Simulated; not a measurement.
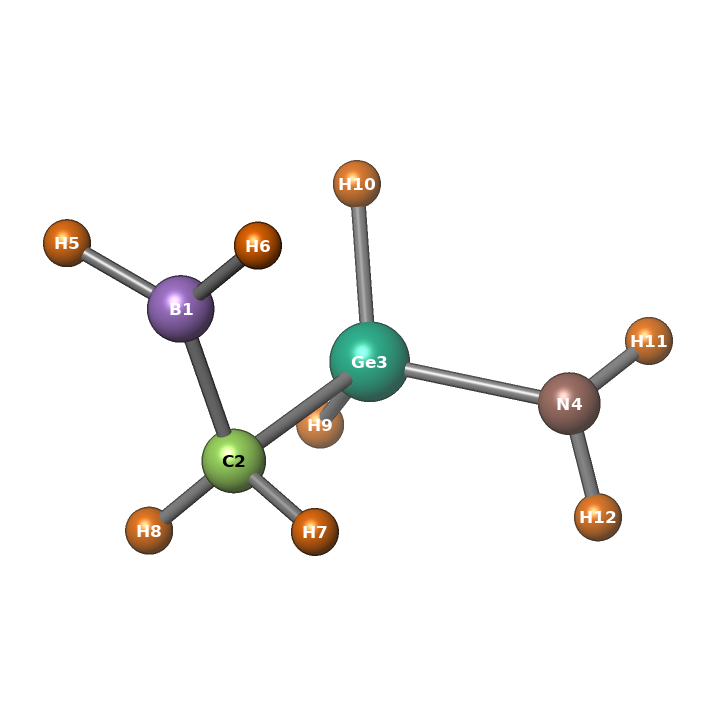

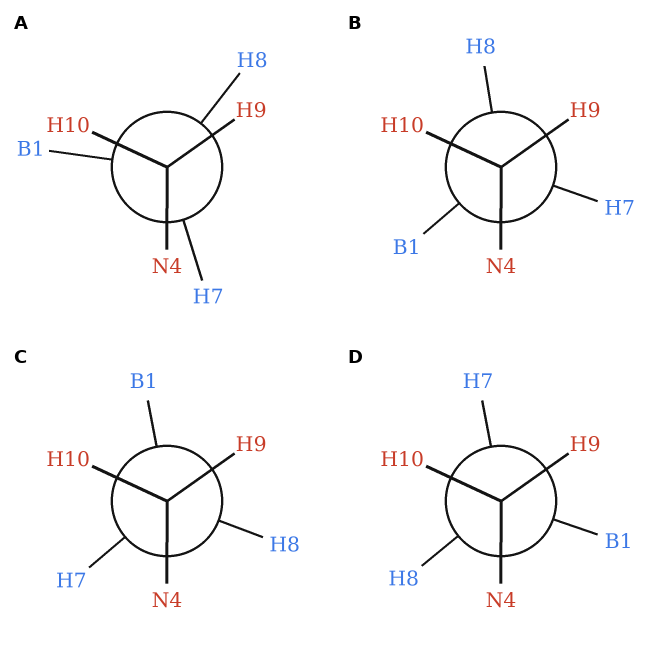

Atoms fade into the background with distance from the viewer. Bonds that would overlap in a projection are set slightly apart. The computed structure is the end point of a PBE-D4/def2-SVP optimisation. No frequency run is at hand to confirm it as a minimum.

Question: Which Newman projection shows the view along Ge3–C2, with Ge3 in front?

Answer: A. The torsion angle N4–Ge3–C2–B1 is 109°, anticlinal.

Cost: the calculation behind this (12 atoms in its input) took 26 s of wall time on 4 threads of Arm Neoverse V1. The host was shared, so the time is rough. The program was a development build.
